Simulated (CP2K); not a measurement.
# N2 (nitrogen) at BLYP-D3(0)/TZV2P-GTH (core potential, ngrids 4)

Aim: the vertical singlet–triplet gap of N2 (nitrogen) at BLYP-D3(0)/TZV2P-GTH (core potential, ngrids 4), from 2 runs. 

Program for the calculation: CP2K 2026.2.

3 further runs of the same task are left out: 3 set aside as unsound or not needed.

### 1 Starting point

N2 has 2 atoms, charge 0, and is taken as a singlet. SMILES: `N#N`. Geometry: relaxed at PBE0-D4/def2-TZVP.

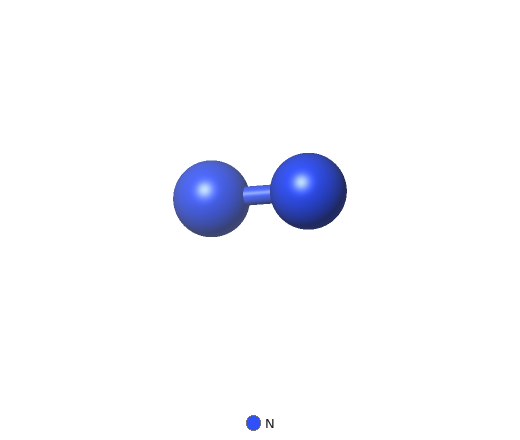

Viewed from a chosen angle; nitrogen blue.

### 2 The charge distribution at BLYP-D3(0)/TZV2P-GTH (core potential, ngrids 4)

Input file molecule.xyz:

```xyz
2

N      0.465500    -0.150300     0.239800
N     -0.465500     0.150300    -0.239800
```

Input file mol.inp:

```
&GLOBAL
    PROJECT_NAME mol
    RUN_TYPE ENERGY_FORCE
    PRINT_LEVEL MEDIUM
&END GLOBAL

&FORCE_EVAL
    METHOD Quickstep
    &DFT
        BASIS_SET_FILE_NAME GTH_BASIS_SETS
        POTENTIAL_FILE_NAME GTH_POTENTIALS
        CHARGE 0
        MULTIPLICITY 1
        &QS
            METHOD GPW
            EPS_DEFAULT 1.0E-10
        &END QS
        &MGRID
            CUTOFF 400
            REL_CUTOFF 60
            NGRIDS 4
        &END MGRID
        &POISSON
            PERIODIC NONE
            POISSON_SOLVER WAVELET
        &END POISSON
        &SCF
            SCF_GUESS ATOMIC
            EPS_SCF 1.0E-07
            MAX_SCF 100
            ADDED_MOS 5
            &DIAGONALIZATION
                ALGORITHM STANDARD
            &END DIAGONALIZATION
            &MIXING
                METHOD PULAY_MIXING
                ALPHA 0.4
                NBUFFER 4
            &END MIXING
        &END SCF
        &XC
            &XC_FUNCTIONAL BLYP
            &END XC_FUNCTIONAL
            &VDW_POTENTIAL
                POTENTIAL_TYPE PAIR_POTENTIAL
                &PAIR_POTENTIAL
                    TYPE DFTD3
                    PARAMETER_FILE_NAME dftd3.dat
                    REFERENCE_FUNCTIONAL BLYP
                    R_CUTOFF 15
                &END PAIR_POTENTIAL
            &END VDW_POTENTIAL
        &END XC
        &PRINT
            &MOMENTS
                PERIODIC F
                REFERENCE COM
                MAX_MOMENT 2
            &END MOMENTS
            &MO ON
                ENERGIES T
                OCCUPATION_NUMBERS T
                NDIGITS 6
                &EACH
                    QS_SCF 0
                &END EACH
                ADD_LAST NUMERIC
            &END MO
            &HIRSHFELD ON
                SHAPE_FUNCTION DENSITY
            &END HIRSHFELD
            &VORONOI ON
                FILENAME =voronoi.txt
            &END VORONOI
        &END PRINT
    &END DFT
    &SUBSYS
        &CELL
            ABC [angstrom] 7.9 7.9 7.9
            PERIODIC NONE
        &END CELL
        &TOPOLOGY
            COORD_FILE_NAME molecule.xyz
            COORD_FILE_FORMAT XYZ
            &CENTER_COORDINATES
            &END CENTER_COORDINATES
        &END TOPOLOGY
        &KIND N
            BASIS_SET TZV2P-GTH-q5
            POTENTIAL GTH-BLYP-q5
        &END KIND
    &END SUBSYS
    &PRINT
        &FORCES ON
        &END FORCES
    &END PRINT
&END FORCE_EVAL
```

Launch:

```sh
$ OMP_NUM_THREADS=1 cp2k.psmp mol.inp > mol.out
```

Output:

```text
CP2K| version string:                                       CP2K version 2026.2
[...]
 GLOBAL| Method name                                                        CP2K
[...]
 GLOBAL| Run type                                                   ENERGY_FORCE
[...]
 DFT| Spin restricted Kohn-Sham (RKS) calculation                            RKS
 DFT| Multiplicity                                                             1
[...]
 DFT| Charge                                                                   0
[...]
 FUNCTIONAL| BECKE88:
 FUNCTIONAL| LYP:
[...]
 QS| Method:                                                                 GPW
[...]
 QS| Density cutoff [a.u.]:                                                200.0
[...]
 QS| Relative density cutoff [a.u.]:                                        30.0
[...]
                             - Atoms:                                          2
[...]
                             - Spherical basis functions:                     44
[...]
 Number of electrons:                                                         10
[...]
     1 NoMix/Diag. 0.40E+00    0.8     0.87711814       -19.6009126090 -1.96E+01
[...]
    18 Pulay/Diag. 0.40E+00    0.5     0.00000006       -19.8784368249  4.11E-08
  *** SCF run converged in    18 steps ***
[...]
  Overlap energy of the core charge distribution:               0.00000321545965
  Self energy of the core charge distribution:                -49.86280877312426
  Core Hamiltonian energy:                                     14.39046003141236
  Hartree energy:                                              20.47462283886553
  Exchange-correlation energy:                                 -4.88071374060258
  Dispersion energy:                                           -0.00000039688257
  Total energy:                                               -19.87843682487188
[...]
                     Mulliken Population Analysis
 #  Atom  Element  Kind  Atomic population                           Net charge
       1     N        1          5.000000                              0.000000
       2     N        1          5.000000                             -0.000000
 # Total charge                             10.000000                  0.000000
[...]
  Dipole moment [Debye]
    X= -0.2203702E-05 Y=  0.4352197E-07 Z= -0.8017668E-06  Total=      0.0000023
  Quadrupole moment [Debye*Angstrom]
[...]
 ENERGY| Total FORCE_EVAL ( QS ) energy [hartree]            -19.878436824975363
 FORCES| Atomic forces [hartree/bohr]
 FORCES|   Atom     x               y               z               |f|
 FORCES|      1  2.69607701E-02 -7.52197221E-03  1.41490464E-02   3.13633337E-02
 FORCES|      2 -2.69607664E-02  7.52197207E-03 -1.41490458E-02   3.13633303E-02
 FORCES| Sum     3.67538577E-09 -1.43514312E-10  6.17131679E-10
 FORCES| Total atomic force                                       3.72959897E-09
[...]
```

It took 12 s on 1 thread of Arm Neoverse V1, shared host; peak memory 0.59 GiB.

Atomic charges (e):

| atom | Mulliken | Hirshfeld |
| --- | --- | --- |
| N1 | +0.000 | -0.000 |
| N2 | -0.000 | +0.000 |

### 3 The triplet, same level

molecule.xyz is that of step 2.

Input file mol.inp:

```
&GLOBAL
   PROJECT mol
   RUN_TYPE ENERGY_FORCE
   PRINT_LEVEL MEDIUM
&END GLOBAL

&FORCE_EVAL
   METHOD Quickstep
   &DFT
      BASIS_SET_FILE_NAME GTH_BASIS_SETS
      POTENTIAL_FILE_NAME GTH_POTENTIALS
      CHARGE 0
      MULTIPLICITY 3
      UNRESTRICTED_KOHN_SHAM T
      &QS
         METHOD GPW
         EPS_DEFAULT 1.0E-10
      &END QS
      ! real-space grids
      &MGRID
         CUTOFF 400
         REL_CUTOFF 60
         NGRIDS 4
      &END MGRID
      ! cluster boundary conditions
      &POISSON
         PERIODIC NONE
         POISSON_SOLVER WAVELET
      &END POISSON
      &SCF
         SCF_GUESS ATOMIC
         EPS_SCF 1.0E-06
         MAX_SCF 40
         &OT ON
            MINIMIZER DIIS
            PRECONDITIONER FULL_ALL
         &END OT
         &OUTER_SCF
            EPS_SCF 1.0E-06
            MAX_SCF 2
         &END OUTER_SCF
      &END SCF
      &XC
         &XC_FUNCTIONAL BLYP
         &END XC_FUNCTIONAL
         &VDW_POTENTIAL
            POTENTIAL_TYPE PAIR_POTENTIAL
            &PAIR_POTENTIAL
               TYPE DFTD3
               PARAMETER_FILE_NAME dftd3.dat
               REFERENCE_FUNCTIONAL BLYP
               R_CUTOFF 15
            &END PAIR_POTENTIAL
         &END VDW_POTENTIAL
      &END XC
      &PRINT
         &MOMENTS
            PERIODIC F
            REFERENCE COM
            MAX_MOMENT 2
         &END MOMENTS
         &MO_CUBES
            NLUMO 2
            NHOMO -1
            WRITE_CUBE F
         &END MO_CUBES
         &HIRSHFELD ON
            SHAPE_FUNCTION DENSITY
         &END HIRSHFELD
         &VORONOI ON
            FILENAME =voronoi.txt
         &END VORONOI
      &END PRINT
   &END DFT
   ! structure
   &SUBSYS
      ! vacuum box
      &CELL
         ABC [angstrom] 7.9 7.9 7.9
         PERIODIC NONE
      &END CELL
      &TOPOLOGY
         COORD_FILE_NAME molecule.xyz
         COORD_FILE_FORMAT XYZ
         &CENTER_COORDINATES
         &END CENTER_COORDINATES
      &END TOPOLOGY
      &KIND N
         BASIS_SET TZV2P-GTH-q5
         POTENTIAL GTH-BLYP-q5
      &END KIND
   &END SUBSYS
   &PRINT
      &FORCES ON
      &END FORCES
   &END PRINT
&END FORCE_EVAL
```

Launch:

```sh
$ OMP_NUM_THREADS=1 cp2k.psmp -i mol.inp > mol.out 2>&1
```

Output, cut to the lines that bear on the results:

```text
CP2K| version string:                                       CP2K version 2026.2
[...]
 GLOBAL| Method name                                                        CP2K
[...]
 GLOBAL| Run type                                                   ENERGY_FORCE
[...]
 DFT| Spin unrestricted (spin-polarized) Kohn-Sham calculation               UKS
 DFT| Multiplicity                                                             3
[...]
 DFT| Charge                                                                   0
[...]
 FUNCTIONAL| BECKE88:
 FUNCTIONAL| LYP:
[...]
 QS| Method:                                                                 GPW
[...]
 QS| Density cutoff [a.u.]:                                                200.0
[...]
 QS| Relative density cutoff [a.u.]:                                        30.0
[...]
                             - Atoms:                                          2
[...]
                             - Spherical basis functions:                     44
[...]
 Number of electrons:                                                          6
[...]
     1 OT DIIS     0.15E+00    1.2     0.13774736       -18.9283934669 -1.89E+01
[...]
    38 OT DIIS     0.15E+00    0.9     0.00000099       -19.6023454751 -5.78E-10
  *** SCF run converged in    38 steps ***
[...]
  Overlap energy of the core charge distribution:               0.00000321545965
  Self energy of the core charge distribution:                -49.86280877312426
  Core Hamiltonian energy:                                     14.74217659641192
  Hartree energy:                                              20.43356649731093
  Exchange-correlation energy:                                 -4.91528261426117
  Dispersion energy:                                           -0.00000039688257
  Total energy:                                               -19.60234547508551
[...]
                     Mulliken Population Analysis
 #  Atom  Element  Kind  Atomic population (alpha,beta) Net charge  Spin moment
       1     N        1         3.000000     2.000001    -0.000001     0.999999
       2     N        1         3.000000     1.999999     0.000001     1.000001
 # Total charge and spin        6.000000     4.000000     0.000000     2.000000
[...]
 HOMO - LUMO gap [eV] :    1.060434
 ENERGY| Total FORCE_EVAL ( QS ) energy [hartree]            -19.602345475545771
[...]
```

It took 41 s on 1 thread of Arm Neoverse V1, shared host; peak memory 0.56 GiB.

Atomic charges (e):

| atom | Mulliken | Hirshfeld |
| --- | --- | --- |
| N1 | -0.000 | -0.000 |
| N2 | +0.000 | +0.000 |

### 4 Results

Level: BLYP-D3(0)/TZV2P-GTH (core potential, ngrids 4).

| quantity | value |
| --- | --- |
| singlet: total energy | -19.87844 Eh |
| singlet: dipole moment | 0.00 D |
| singlet: HOMO energy | -10.36 eV |
| singlet: LUMO energy | -1.76 eV |
| singlet: HOMO–LUMO gap | 8.61 eV |
| singlet: dispersion energy | 0.00 kJ/mol |
| singlet: largest force on an atom | 1.613 eV/Å |
| triplet: total energy | -19.60235 Eh |
| triplet: dipole moment | 0.00 D |
| triplet: HOMO energy (highest over α and β) | -2.84 eV |
| triplet: dispersion energy | 0.00 kJ/mol |
| triplet: ⟨S²⟩ | 2.005 |
| triplet: largest force on an atom | 15.154 eV/Å |
| vertical energy of the triplet above the singlet | 7.513 eV |

In words: At this shape the triplet lies 7.51 eV (725 kJ/mol) above the singlet. The largest force (singlet) is 1.61 eV/Å: the shape isn't a stationary point for this species at this level.
